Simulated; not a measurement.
## Electronic structure of CH3BFNOSi in real space

The calculation's input:

```
crystal:
  periodic: [false, false, false]
  atoms:
    - { symbol: "N", position_ang: [1.0067, -1.4901, -1.4159] }
    - { symbol: C, position_ang: [0.3031, -0.3494, -1.5617] }
    - { symbol: F, position_ang: [0.2277, 0.2649, -2.7864] }
    - { symbol: B, position_ang: [-0.3631, 0.317, -0.3509] }
    - { symbol: O, position_ang: [-0.939, 1.4833, 0.3396] }
    - { symbol: Si, position_ang: [-0.4297, 0.5417, 1.6283] }
    - { symbol: H, position_ang: [1.0439, -1.936, -0.5196] }
    - { symbol: H, position_ang: [0.8192, 1.1089, 2.2372] }
    - { symbol: H, position_ang: [-1.5803, 0.0136, 2.4124] }
basis:
  gaussian: { orbitals: "6-31G" }
hamiltonian:
  xc: pbe
  dispersion: d4
relax:
  f_tol: 0.015
  max_steps: 40
output:
  orbitals: {}
```

Launched as:

```sh
dft run input.yaml --threads 1 --pin off --max-ram 2048MiB --backend cpu --events-out ev --progress --plain --runs-dir out
```

The fields are those of the relaxed geometry.

Theory: RKS PBE-D4/6-31G.

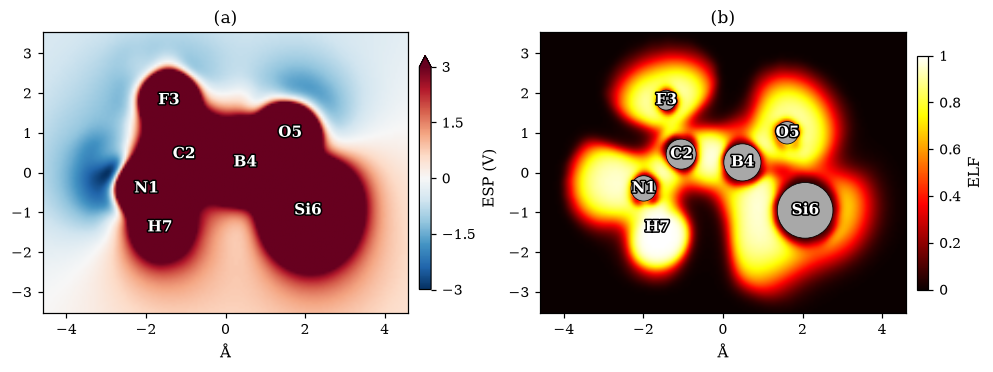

Figure 1. (a) molecular electrostatic potential; (b) electron localisation function on the plane of atoms C2, B4 and Si6. Grey discs cover the atomic cores in the ELF map.

Q: Describe what can be read from this map.

A: The plane passes through N, C, F, B, O, Si and H nuclei.
C–N (1.28 Å): the ELF peaks at about 0.90 between the atoms (a covalent bond).
B–O (1.35 Å): the ELF peaks at about 0.85 between the atoms, as expected for a shared but strongly polarised pair.
C–F (1.41 Å): the ELF peaks at about 0.80 between the atoms: a shared but strongly polarised pair.
C–B (1.55 Å): the ELF peaks at about 0.95 between the atoms; a shared electron pair.
Si–B (1.99 Å): the ELF peaks at about 0.85 between the atoms: a covalent bond.
The ELF also peaks beside N1, O5 and F3, away from the bonds: lone-pair regions.
In this plane, outside the dense part of the molecule, the potential is most negative (−2.8 V) near N1.

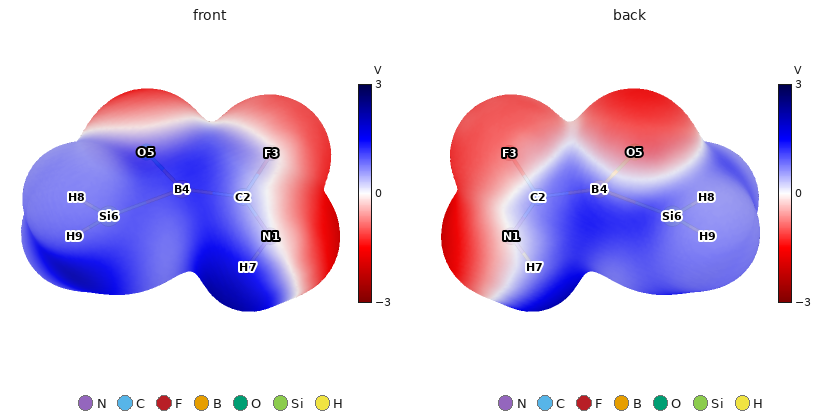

Figure 2. The molecular electrostatic potential painted on the density surface at 0.002 e/bohr³, seen from the front and from behind; the colour scale runs from red (negative) to blue (positive).

Q: Which sites attract a positive test charge, and which a negative one?

A: A positive charge is drawn to the negative regions and a negative charge to the positive ones. The most negative region (about −1.9 V, or −44 kcal/mol for a unit charge) lies over N1, the most positive (about +2.2 V, or +51 kcal/mol for a unit charge) over H7. N1 is a likely acceptor of a hydrogen bond.

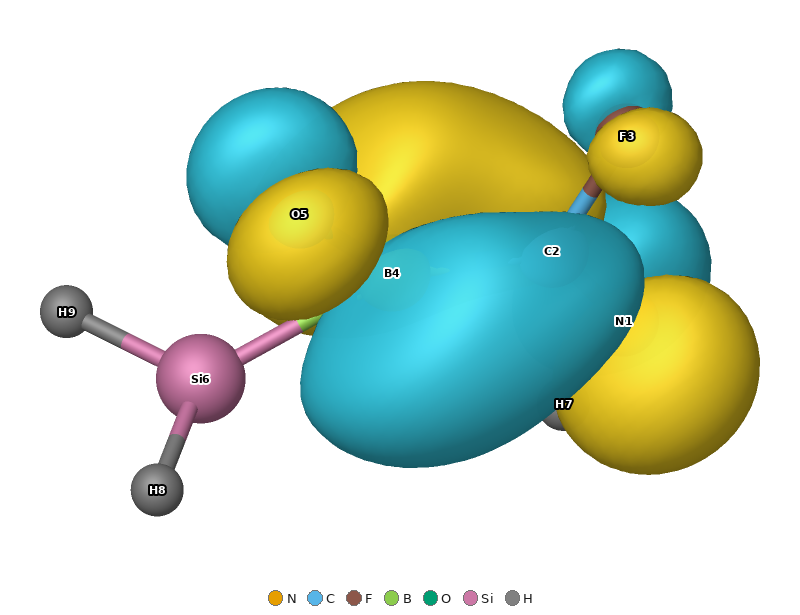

Figure 3. One frontier orbital at ±0.08 Å⁻³ᐟ² (yellow and cyan are the two phases), seen at an oblique angle.

Q: Which orbital is it: HOMO or LUMO?

A: The LUMO, at −3.26 eV. It lies mainly on B4 (about 30 %), N1 (about 25 %), C2 (about 20 %) and O5 (about 15 %).

The PBE-D4/6-31G relaxation behind this (9 atoms in its input) took 66 s of wall time on one thread of Arm Neoverse V1, with a peak memory of 0.22 GiB. The host was shared with other jobs. The program was a development build.
